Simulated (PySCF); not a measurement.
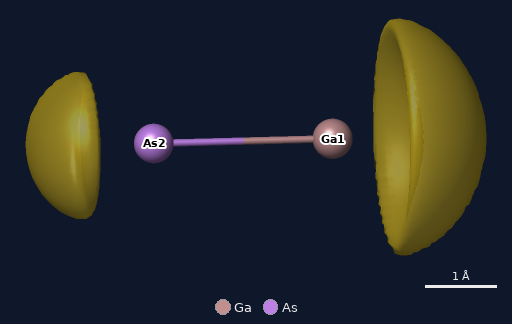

*GaAs (triplet). Isosurface of the ELF at 0.85 (yellow), seen from one side. Only the valence region is drawn (cores and ρ < 0.01 e/Å³ removed).*

All numbers below come from PBE0/def2-TZVPPD, non-relativistic Hamiltonian with scalar-relativistic core potentials where named, at a bond length of 2.564 Å in PySCF.

### Identify the bonds, lone pairs and shells in this picture.

The surface consists of one lobe on As, pointing away from the bonds (non-bonding electrons) and one lobe on Ga, pointing away from the bonds (non-bonding electrons).

Values along some short contacts:
Ga–As (2.56 Å): the ELF peaks at about 0.80 in the valence shell of As, 1.2 Å from its nucleus, and is about 0.80 at the midpoint.
